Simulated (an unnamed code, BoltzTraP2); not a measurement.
# Band extrema and thermoelectric coefficients of BiB (invented, wurtzite type), part 2 of 3

Wanted: the gap, valleys, effective masses and constant-relaxation-time transport of BiB (invented, wurtzite type).

unnamed code; DFT PBE, scalar-relativistic, plane waves, PAW.

So far, gap on the ground-state mesh (eV): step 2 (a first look on a coarse mesh) 0.0873; step 3 (relaxing the structure, k-mesh 12×12×6, smearing width 0.01 eV) 0.0253; step 4 (relaxation, k-mesh 12×12×8, smearing width 0.1 eV) 0.0256; step 5 (tight relaxation) 0.0252. The relaxed cell has a = 3.889, c = 6.408 Å (conventional setting).

### 6. Bands over the whole zone

A mesh of 18×18×10 points at fixed density shows where the extrema lie and feeds the interpolation.

input.yaml

```yaml
crystal:
  lattice:
    - [3.888871816, 0.0, 0.0]
    - [-1.944435908, 3.3678617847, 0.0]
    - [0.0, 0.0, 6.4079218904]
  atoms:
    - { symbol: B, position: [0.3333333333, 0.6666666667, 9.32205e-05] }
    - { symbol: B, position: [0.6666666667, 0.3333333333, 0.5000932205] }
    - { symbol: Bi, position: [0.3333333333, 0.6666666667, 0.3749067795] }
    - { symbol: Bi, position: [0.6666666667, 0.3333333333, 0.8749067795] }
kpoints:
  mp_grid: { grid: [12, 12, 8] }
  band_path:
    path:
      - [[0.0, 0.0, 0.0], [0.5, 0.0, 0.0], [0.33333333, 0.33333333, 0.0], [0.0, 0.0, 0.0], [0.0, 0.0, 0.5], [0.5, 0.0, 0.5], [0.33333333, 0.33333333, 0.5], [0.0, 0.0, 0.5]]
      - [[0.5, 0.0, 0.5], [0.5, 0.0, 0.0]]
      - [[0.33333333, 0.33333333, 0.5], [0.33333333, 0.33333333, 0.0]]
    npoints: 8
hamiltonian:
  xc: pbe
scf:
  occupations: { method: fermi_dirac, width: 0.025 }
  n_extra_bands: 10
output:
  eigenvalues: true
  boltztrap: { nscf_kmesh: [18, 18, 10] }
checkpoint:
  read: start.run
  write: ck
  compress: false
  write_wavefunctions: false
  write_every: 100000
```

Run with:

```bash
dft run input.yaml --threads 2 --pin off --max-ram 5120MiB --backend cpu --events-out ev --progress --plain --runs-dir out
```

Numbers of over 12 decimals in the logs are rounded to 6 here.

The program printed:

```text
Warning: checkpoint.read: basis.xc_grid differs: saved 2, current 1 (points along each axis for each point of the dense box; where the key is left out runs that use forces, runs that use the stress, dielectric runs by a finite field, finite-displacement phonons, runs of phonons.displacement_patterns under a GGA or a meta-GGA, phonons by method: dfpt, dielectric runs by the response, runs on support functions, runs on [...]
[...]
Crystal: 4 atoms, lattice volume = 83.926 Å³
Basis set: ecut = 420 eV, 1677 PW (Γ)
Bands: 28, of which v1, the nominal top of the filled ones, is band 18 counted from 1 (17 counted from 0)
Symmetry: 12 space group operations
[...]
k-points: 95 of 1152 (time reversal used)
[...]
SCF iter   3: F=-25101.716224 eV  HF=-25101.716224 eV  |F-HF|=1.46e-11  |Δ(HF+E_count)|=  2.55e-11  Δρ=1.79e-7  dr2=2.62e-11  ethr=1.00e-12  ⟨swp⟩=1.0  Hψ=5702  notcnv=0
SCF 1 converged in 3 iterations: F = -25101.716224 eV  dr2 = 2.62e-11
[...]
NSCF: frozen V_eff on 75 k-points
[...]
SCF converged after 3 iterations
Free energy (F): -25101.716224 eV
[...]
Internal energy: -25101.716097 eV  (E = F + TS)
E sigma→0 (E₀):  -25101.716161 eV
Entropy (-TS):   -0.000127 eV (-0.032 meV/atom)
Fermi energy:    10.448942 eV
[...]
--- Band table (eV; the first three rows and the last of 95) ---
  k-point 0: bands = [... 14 lower, 8.7482, 10.2214, 10.4303, 10.4303, 10.4555, 10.6489, 12.9589, 12.9589, ... 6 higher]
  k-point 1: bands = [... 14 lower, 8.7939, 9.2856, 10.3281, 10.3281, 10.4984, 11.3488, 13.0600, 13.0600, ... 6 higher]
  k-point 2: bands = [... 14 lower, 8.9285, 8.9285, 10.0712, 10.0712, 10.6268, 11.6629, 13.3209, 13.3209, ... 6 higher]
  k-point 94: bands = [... 14 lower, 5.6685, 5.6685, 8.1358, 8.1358, 11.8047, 11.8047, 14.4562, 14.4562, ... 6 higher]
```

Elapsed: 28 s, on 2 threads of Arm Neoverse V2, shared host; peak memory 0.48 GiB; 55 s of CPU time.

The electronic bands at the labelled points (eV, zero at the Fermi level of the run; # counts the bands kept):

```
    point     #3     #4     #5     #6    #7    #8    #9   #10
        Γ  -1.70  -0.23  -0.02  -0.02  0.01  0.20  2.51  2.51
        M  -5.03  -3.48  -3.09  -1.70  0.59  1.58  3.15  4.06
        K  -5.58  -3.83  -3.83  -3.59  1.53  3.26  3.26  5.75
        Γ  -1.70  -0.23  -0.02  -0.02  0.01  0.20  2.51  2.51
        A  -1.02  -1.02  -1.02  -1.02  0.68  0.68  3.61  3.61
        L  -2.81  -2.81  -2.74  -2.74  0.58  0.58  2.31  2.31
        H  -4.78  -4.78  -2.31  -2.31  1.36  1.36  4.01  4.01
        A  -1.02  -1.02  -1.02  -1.02  0.68  0.68  3.61  3.61
jump to L  -2.81  -2.81  -2.74  -2.74  0.58  0.58  2.31  2.31
        M  -5.03  -3.48  -3.09  -1.70  0.59  1.58  3.15  4.06
jump to H  -4.78  -4.78  -2.31  -2.31  1.36  1.36  4.01  4.01
        K  -5.58  -3.83  -3.83  -3.59  1.53  3.26  3.26  5.75
```

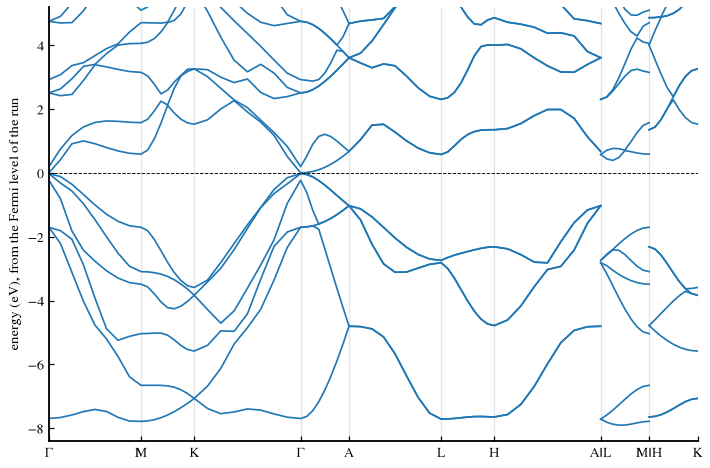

Electronic bands along the path.

No band crosses the Fermi level on this path.

### 7. Locating the extrema

An extremum need not lie on a mesh point. Small steps around each candidate give slope and curvature, and a Newton step moves towards the true extremum.

input.yaml, the sections that differ from step 6:

```yaml
kpoints:
  mp_grid: { grid: [12, 12, 8] }
output:
  eigenvalues: true
  eigenstates:
    kpoints:
      - [0.0, -0.5, 0.4]
      - [0.030344251, -0.515172126, 0.4]
      - [0.0, -0.473721108, 0.4]
      - [0.0, -0.5, 0.45]
      - [0.021456626, -0.49214633, 0.4]
      - [0.021456626, -0.529310296, 0.4]
      - [0.021456626, -0.510728313, 0.435355339]
      - [0.021456626, -0.510728313, 0.364644661]
      - [0.0, -0.481418017, 0.435355339]
      - [0.0, -0.481418017, 0.364644661]
      - [-0.030344251, -0.484827874, 0.4]
      - [0.0, -0.526278892, 0.4]
      - [0.0, -0.5, 0.35]
      - [-0.021456626, -0.50785367, 0.4]
      - [-0.021456626, -0.470689704, 0.4]
      - [-0.021456626, -0.489271687, 0.364644661]
      - [-0.021456626, -0.489271687, 0.435355339]
      - [0.0, -0.518581983, 0.364644661]
      - [0.0, -0.518581983, 0.435355339]
# crystal, hamiltonian, scf, checkpoint: as in step 6
```

The program printed:

```text
[...]
Crystal: 4 atoms, lattice volume = 83.926 Å³
Basis set: ecut = 420 eV, 1677 PW (Γ)
Bands: 28, of which v1, the nominal top of the filled ones, is band 18 counted from 1 (17 counted from 0)
Symmetry: 12 space group operations
[...]
k-points: 95 of 1152 (time reversal used)
[...]
SCF iter   3: F=-25101.716224 eV  HF=-25101.716224 eV  |F-HF|=1.46e-11  |Δ(HF+E_count)|=  2.55e-11  Δρ=1.79e-7  dr2=2.62e-11  ethr=1.00e-12  ⟨swp⟩=1.0  Hψ=5702  notcnv=0
SCF 1 converged in 3 iterations: F = -25101.716224 eV  dr2 = 2.62e-11
[...]
SCF converged after 3 iterations
Free energy (F): -25101.716224 eV
[...]
Internal energy: -25101.716097 eV  (E = F + TS)
E sigma→0 (E₀):  -25101.716161 eV
Entropy (-TS):   -0.000127 eV (-0.032 meV/atom)
Fermi energy:    10.448942 eV
[...]
--- Band table (eV; the first three rows and the last of 95) ---
  k-point 0: bands = [... 14 lower, 8.7482, 10.2214, 10.4303, 10.4303, 10.4555, 10.6489, 12.9589, 12.9589, ... 6 higher]
  k-point 1: bands = [... 14 lower, 8.7939, 9.2856, 10.3281, 10.3281, 10.4984, 11.3488, 13.0600, 13.0600, ... 6 higher]
  k-point 2: bands = [... 14 lower, 8.9285, 8.9285, 10.0712, 10.0712, 10.6268, 11.6629, 13.3209, 13.3209, ... 6 higher]
  k-point 94: bands = [... 14 lower, 5.6685, 5.6685, 8.1358, 8.1358, 11.8047, 11.8047, 14.4562, 14.4562, ... 6 higher]
```

Wall time 9.2 s (2 threads); peak memory 0.42 GiB.

### 8. Search between mesh points

input.yaml, the sections that differ from step 7:

```yaml
output:
  eigenvalues: true
  eigenstates:
    kpoints:
      - [0.0, -0.5, 0.382937039]
      - [0.01011475, -0.505057375, 0.382937039]
      - [0.0, -0.491240369, 0.382937039]
      - [0.0, -0.5, 0.399603706]
      - [0.007152209, -0.49738211, 0.382937039]
      - [0.007152209, -0.509770099, 0.382937039]
      - [0.007152209, -0.503576104, 0.394722152]
      - [0.007152209, -0.503576104, 0.371151926]
      - [0.0, -0.493806006, 0.394722152]
      - [0.0, -0.493806006, 0.371151926]
      - [-0.01011475, -0.494942625, 0.382937039]
      - [0.0, -0.508759631, 0.382937039]
      - [0.0, -0.5, 0.366270373]
      - [-0.007152209, -0.50261789, 0.382937039]
      - [-0.007152209, -0.490229901, 0.382937039]
      - [-0.007152209, -0.496423896, 0.371151926]
      - [-0.007152209, -0.496423896, 0.394722152]
      - [0.0, -0.506193994, 0.371151926]
      - [0.0, -0.506193994, 0.394722152]
# crystal, kpoints, hamiltonian, scf, checkpoint: as in step 7
```

The program printed:

```text
[...]
Crystal: 4 atoms, lattice volume = 83.926 Å³
Basis set: ecut = 420 eV, 1677 PW (Γ)
Bands: 28, of which v1, the nominal top of the filled ones, is band 18 counted from 1 (17 counted from 0)
Symmetry: 12 space group operations
[...]
k-points: 95 of 1152 (time reversal used)
[...]
--- Band table (eV; the first three rows and the last of 95) ---
  k-point 0: bands = [... 14 lower, 8.7482, 10.2214, 10.4303, 10.4303, 10.4555, 10.6489, 12.9589, 12.9589, ... 6 higher]
  k-point 1: bands = [... 14 lower, 8.7939, 9.2856, 10.3281, 10.3281, 10.4984, 11.3488, 13.0600, 13.0600, ... 6 higher]
  k-point 2: bands = [... 14 lower, 8.9285, 8.9285, 10.0712, 10.0712, 10.6268, 11.6629, 13.3209, 13.3209, ... 6 higher]
  k-point 94: bands = [... 14 lower, 5.6685, 5.6685, 8.1358, 8.1358, 11.8047, 11.8047, 14.4562, 14.4562, ... 6 higher]
[key lines of the parts left out:]
SCF converged after 3 iterations
Free energy (F): -25101.716224 eV
Fermi energy:    10.448942 eV
```

The job ended after 9.2 s (2 threads; peak memory 0.43 GiB).

### 9. Effective masses

Central differences along 13 directions give the curvature at each extremum. Two step lengths are used, which the caption names.

input.yaml, the sections that differ from step 8:

```yaml
output:
  eigenvalues: true
  eigenstates:
    kpoints:
      - [0.0, 0.0, 0.0]
      - [0.004951465, -0.002475733, 0.0]
      - [0.0, 0.004288095, 0.0]
      - [0.0, 0.0, 0.00815882]
      - [0.003501215, 0.001281534, 0.0]
      - [0.003501215, -0.004782748, 0.0]
      - [0.003501215, -0.001750607, 0.005769157]
      - [0.003501215, -0.001750607, -0.005769157]
      [... 204 more points cut here ...]
# crystal, kpoints, hamiltonian, scf, checkpoint: as in step 8
```

The program printed:

```text
[...]
Crystal: 4 atoms, lattice volume = 83.926 Å³
Basis set: ecut = 420 eV, 1677 PW (Γ)
Bands: 28, of which v1, the nominal top of the filled ones, is band 18 counted from 1 (17 counted from 0)
Symmetry: 12 space group operations
[...]
k-points: 95 of 1152 (time reversal used)
[...]
SCF iter   3: F=-25101.716224 eV  HF=-25101.716224 eV  |F-HF|=1.46e-11  |Δ(HF+E_count)|=  2.55e-11  Δρ=1.79e-7  dr2=2.62e-11  ethr=1.00e-12  ⟨swp⟩=1.0  Hψ=5702  notcnv=0
SCF 1 converged in 3 iterations: F = -25101.716224 eV  dr2 = 2.62e-11
[...]
SCF converged after 3 iterations
Free energy (F): -25101.716224 eV
[...]
Internal energy: -25101.716097 eV  (E = F + TS)
E sigma→0 (E₀):  -25101.716161 eV
Entropy (-TS):   -0.000127 eV (-0.032 meV/atom)
Fermi energy:    10.448942 eV
[...]
--- Band table (eV; the first three rows and the last of 95) ---
  k-point 0: bands = [... 14 lower, 8.7482, 10.2214, 10.4303, 10.4303, 10.4555, 10.6489, 12.9589, 12.9589, ... 6 higher]
  k-point 1: bands = [... 14 lower, 8.7939, 9.2856, 10.3281, 10.3281, 10.4984, 11.3488, 13.0600, 13.0600, ... 6 higher]
  k-point 2: bands = [... 14 lower, 8.9285, 8.9285, 10.0712, 10.0712, 10.6268, 11.6629, 13.3209, 13.3209, ... 6 higher]
  k-point 94: bands = [... 14 lower, 5.6685, 5.6685, 8.1358, 8.1358, 11.8047, 11.8047, 14.4562, 14.4562, ... 6 higher]
```

Elapsed: 25 s, on 2 threads; peak memory 0.47 GiB.

This step gave:

```
gap                             : 0.0252 eV
least direct gap at the extrema : 0.0252 eV
```

Principal masses from central differences at 0.008 and 0.03 1/Å; none where several bands meet, where no mass tensor could be fitted or where the gap at the point is too small for a parabola; further search points (duplicates, points on the flank of a listed extremum, points without a mass tensor) are left out. Band extrema:

```csv
band,point,k1,k2,k3,valleys in the zone,degeneracy,E - E_VBM (eV),direct gap there (eV),m1 (m_e),m2 (m_e),m3 (m_e),DOS mass of one valley (m_e),conductivity mass (m_e),non-parabolicity (1/eV)
conduction,Γ,0,0,0,1,1,0.0252,0.0252,-,-,-,-,-,-
conduction,M,0,-0.5,0,3,1,0.6108,2.293,0.13,1.54,1.93,0.729,0.338,-
valence,Γ,0,0,0,1,2,0,0.0252,-,-,-,-,-,-
```

Cartesian directions of the cell. Directional masses, by row:

```
      band  point  branch from the edge  offset from the edge (eV)  m along 100 (m_e)  m along 010 (m_e)  m along 001 (m_e)  m along 110 (m_e)  m along 101 (m_e)  m along 011 (m_e)  m along 111 (m_e)
conduction      Γ                     1                          0             0.0918             0.0918               1.33             0.0918              0.172              0.172              0.133
conduction      M                     1                          0               0.13               1.93               1.55              0.243              0.239               1.73              0.338
   valence      Γ                     1                          0              0.543              0.543              0.532              0.543              0.537              0.537              0.539
```

The band alignment (eV, zero at the valence-band maximum):

```csv
,energy (eV)
conduction Γ,0.03
conduction general,0.41
conduction M,0.61
valence Γ,0.00
valence Γ,0.00
```

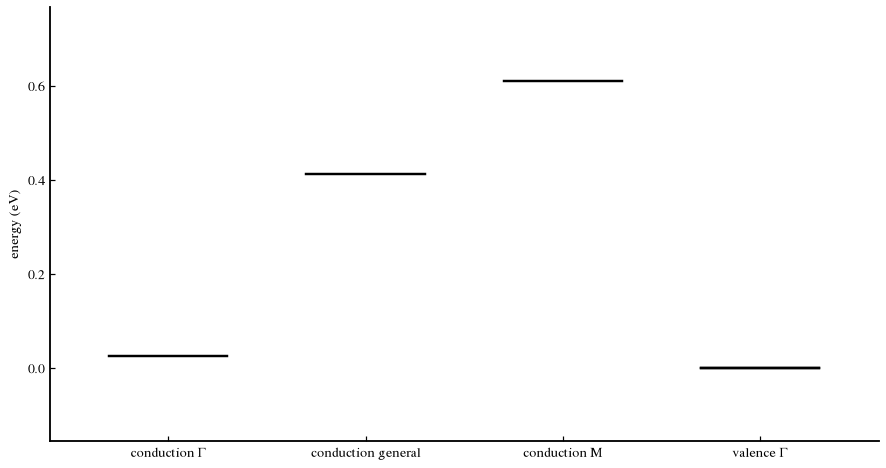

Band alignment.

The refined gap is 0.025 eV, within a few meV of the value on the ground-state mesh. Spin–orbit coupling is left out, and with these heavy atoms it can move the edges and change the masses.

(Part 2 of 3 ends here.)

[Launcher and loader lines and one remark on files are left out of these logs.]

[Logs are printed without paths, hosts, clocks, repeated set-up lines and the standing remarks that a program may print on its own settings, such as how far it seeks lower states.]

[Hosts, paths, dates, database ids (printed as entryN), source tags and the programs' standing remarks are cut or masked in the printed files.]
